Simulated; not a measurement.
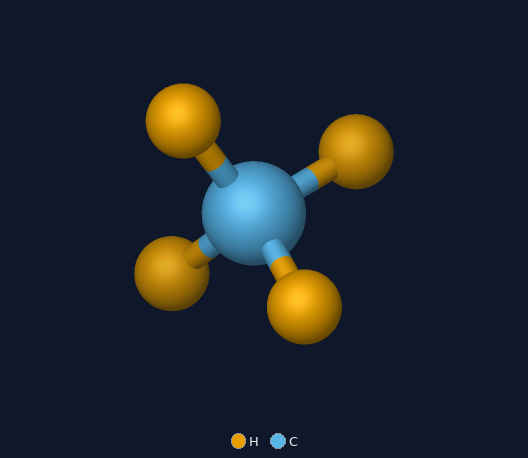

Every bond is drawn as one stick, whatever its order.

The computed structure is the end point of a PBE0-D4/def2-TZVP optimisation.

**Give the formula.**

CH₄, 5 atoms: 1 carbon and 4 hydrogen.

**Which point group does it belong to?**

Td.

**How many sets of symmetry-equivalent atoms are there?**

2: 4 H, 1 C.

**How many bonds of each kind are drawn?**

4 C–H. Sticks follow a distance rule.

More results for the same structure follow; atom numbers are the same in all pictures, views and colours differ.

### Geometry

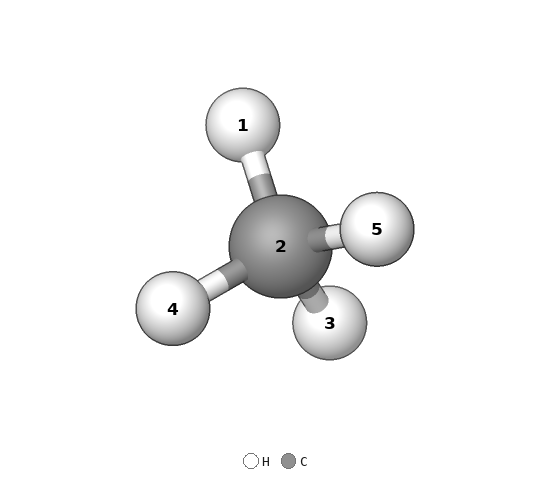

Give the bond lengths.

| bond | length (Å) |
| --- | --- |
| H1–C2 | 1.090 |
| C2–H3 | 1.090 |
| C2–H4 | 1.090 |
| C2–H5 | 1.090 |

### Charges

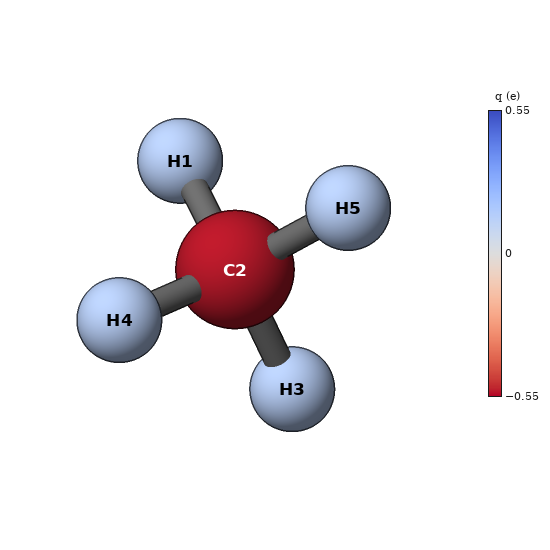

Atoms are coloured by their Mulliken charges. Level of theory: RKS PBE0-D4/def2-TZVP.

List the Mulliken charges.

```
atom  value (e)
  H1       0.13
  C2      −0.53
  H3       0.13
  H4       0.13
  H5       0.13
```

### Electronic properties

Properties computed with RKS PBE0-D4/def2-TZVPP.

**Estimate the HOMO–LUMO gap.**

12.68 eV.

**Estimate the HOMO energy (Kohn–Sham orbital).**

−10.98 eV.

### Vibrations

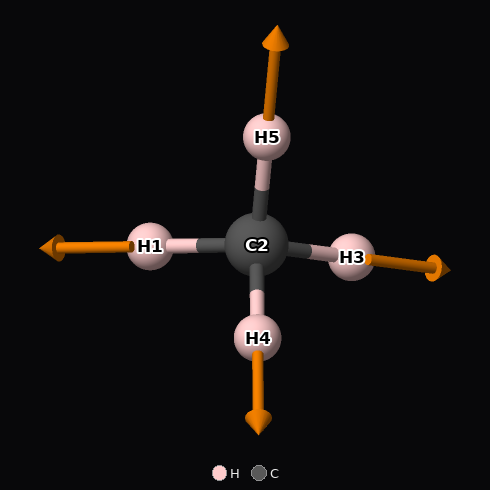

The arrows show one normal mode. Harmonic vibrations computed with RKS PBE0-D4/def2-TZVP at a stationary point of the same level.

**What kind of motion is it?**

Mostly in-phase stretching of 4 C–H bonds.

**Estimate its harmonic wavenumber.**

3047 cm⁻¹; it is mode 6 of 9 counted from the lowest.

### Thermal motion

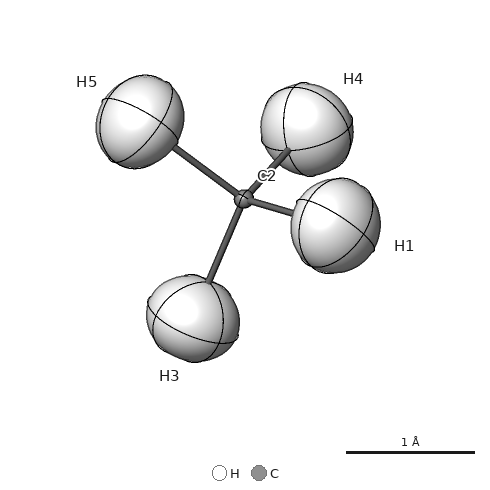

Displacement ellipsoids at the 50 % level, enlarged 3 times, from the internal vibrations of the free molecule (harmonic, no overall translation or rotation; no half-axis is drawn under 0.075 Å). Vibrations computed with RKS PBE0-D4/def2-TZVP. Temperature: 298 K.

**Which atom has the largest mean-square displacement?**

H1, H3, H4, H5, with U_eq = 0.0061 Å².

Give the displacement parameters, one line for each set of equivalent atoms.

```json
{"atom": "H1, H3, H4, H5", "U_eq (Å²)": "0.0061", "rms amplitudes (Å)": "0.071, 0.082, 0.082"}
{"atom": "C2", "U_eq (Å²)": "0.00021", "rms amplitudes (Å)": "0.014, 0.014, 0.014"}
```

Mulliken values depend strongly on the basis set and can even reverse the polarity of a bond.

Wall times with 5 atoms in the input: PBE0-D4/def2-TZVPP, 0.25 s; PBE0-D4/def2-TZVP relaxation, 0.91 s; PBE0-D4/def2-TZVP vibrational analysis, 2.7 s. They ran on 4 threads of Arm Neoverse V1. Launch command: `dft run in.yaml --threads 4 --pin off --events-out ev --progress --plain --max-ram 9574MiB`. The times give a sense of scale, and aren't a controlled comparison. The hosts were shared, and the program was a development build.
